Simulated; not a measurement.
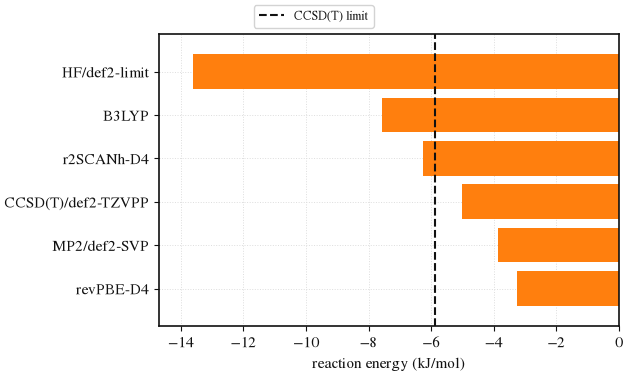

Electronic reaction energy of HfH₂O₂Cl₂ ([OH][Hf]([OH])([Cl])[Cl]) + ScF₃ ([F][Sc]([F])[F]) → HfH₂O₂ClF ([OH][Hf]([OH])([F])[Cl]) + ScClF₂ ([F][Sc]([F])[Cl]) (SMILES in brackets) at several levels (functionals in def2-TZVPP unless a basis is named), isolated molecules at PBE0-D4 triple-zeta geometries, minima by their frequencies, no zero-point or thermal terms. The line is frozen-core CCSD(T) at the basis limit (MP2 extrapolated from triple and quadruple zeta, plus CCSD(T) less MP2 in a smaller set). No dispersion term is added to B3LYP. The distance of CCSD(T)/def2-TZVPP and MP2/def2-SVP to the limit includes basis error. Core potentials past Kr.

**What do zero-point energy and temperature add?**

Zero-point change 0.0 kJ/mol; at 298.15 K and 1 bar the CCSD(T) limit plus thermal terms gives an enthalpy of reaction of −5.9 and a free energy of −10.8 kJ/mol (harmonic PBE0-D4 modes, ideal gas).

**What range do the values span, the line included?**

From −13.6 kJ/mol (HF/def2-limit) to −3.3 kJ/mol (revPBE-D4).

Known limits of this run: no scalar relativity up to krypton; outer-core shells are correlated without core-valence functions, which makes the correlated values less sure; spin-orbit coupling is left out, and with Hf it can shift these values.
